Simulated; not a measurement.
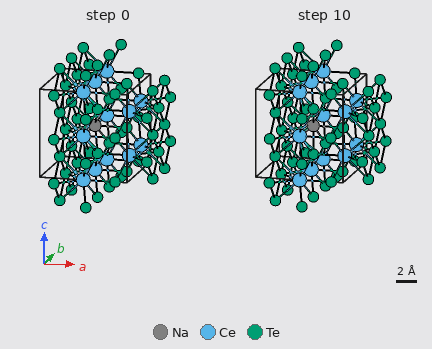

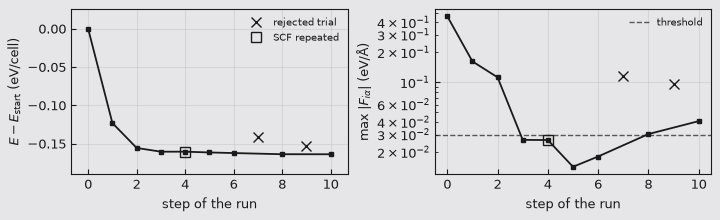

First and last geometry of a relaxation of a defect cell of composition NaCe7Te16, with the history of the run. The picture is a ball-and-stick view of the cell of the calculation (origin shifted), seen slightly off an axis.

Method: DFT PBE, scalar-relativistic, plane waves, PAW. Settings: plane-wave cutoff 420 eV; k-point mesh 3 × 3 × 3; occupations gaussian; smearing width 0.05 eV; collinear spin; atoms relaxed in a fixed cell; force threshold 0.03 eV/Å; at most 40 steps.

> What do the curves and the structures tell?

The run was cut off at its time limit before the relaxation converged, so the last structure is only a point on the way. The Na atom moves most: 0.24 Å along +a. Largest moves by element: Na 0.24 Å, Te 0.11 Å, Ce 0.08 Å. The cell doesn't change. Near-neighbour distances that change, for instance: Na–Te 3.292 → 3.117 Å, Na–Te 3.344 → 3.517 Å, Te–Te 3.212 → 3.056 Å, Te–Te 3.212 → 3.364 Å. Bond angles that change, for instance: Na–Te–Ce 105.0° → 98.2°, Na–Te–Ce 105.0° → 99.6°, Na–Te–Ce 149.9° → 154.4°. Over 7 accepted moves (10 points after the start) the energy falls by 0.164 eV per cell of the calculation. Largest force component: 0.46 eV/Å at the start, 0.041 eV/Å at the end. The line search rejected the trial steps at points 7, 9 of the run. 1 step only repeated the SCF at the same geometry. The forces were under the threshold at step 3, but the run went on from there. The run took 32 min on 8 threads of Arm Neoverse V1, with other jobs on the host, peak memory 7 GiB.

```tsv
step	E − E(0), meV/atom	largest force component, eV/Å	note
0	0.00	0.4609	
1	-5.12	0.1624	
2	-6.48	0.1125	
3	-6.68	0.0265	
4	-6.68	0.0264	same geometry, SCF repeated
5	-6.72	0.0142	
6	-6.75	0.0180	
7	-5.90	0.1172	rejected
8	-6.82	0.0303	
9	-6.35	0.0962	rejected
10	-6.82	0.0409
```

Limits of the set-up: 4f states are treated without a Hubbard U.
